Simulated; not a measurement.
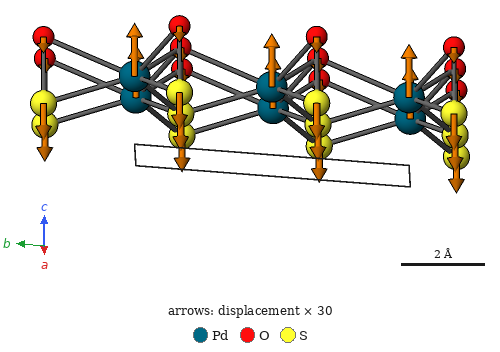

A relaxation of a slab of composition PdSO. The starting structure is drawn; orange arrows show the displacements, 30 times their true length.

Style: ball-and-stick. Shown: the 1 × 2 repeat of the cell, outlined in the plane, without the vacuum, from a free direction.

Case: biaxial strain -0.020, atoms relaxed.

These are results of an electronic-structure code, DFT PBE+D3(BJ), scalar-relativistic, plane waves, PAW, not measurements. Set-up: plane-wave cutoff 420 eV; k-point mesh 12 × 12 × 1; occupations gaussian; smearing width 0.1 eV; no spin polarisation; atoms relaxed in a fixed cell; force threshold 0.01 eV/Å; at most 40 steps.

Which element moves most?

Palladium: up to 0.044 Å, against 0.030 Å for sulfur.

What happened in the run?

The Pd atom moves most relative to the layer's centre: 0.044 Å along the normal (+c). Largest moves by element: Pd 0.044 Å, S 0.030 Å, O 0.014 Å. The lattice vectors keep their values. Near-neighbour distances that change, for instance: O–Pd 2.406 → 2.383 Å, Pd–S 2.301 → 2.324 Å, O–S 1.623 → 1.639 Å. The energy falls by 14.3 meV per cell of the calculation in 4 geometry steps. Largest force component: 0.49 eV/Å at the start, 0.00047 eV/Å at the end. The run took about 50 core-seconds on a shared host.
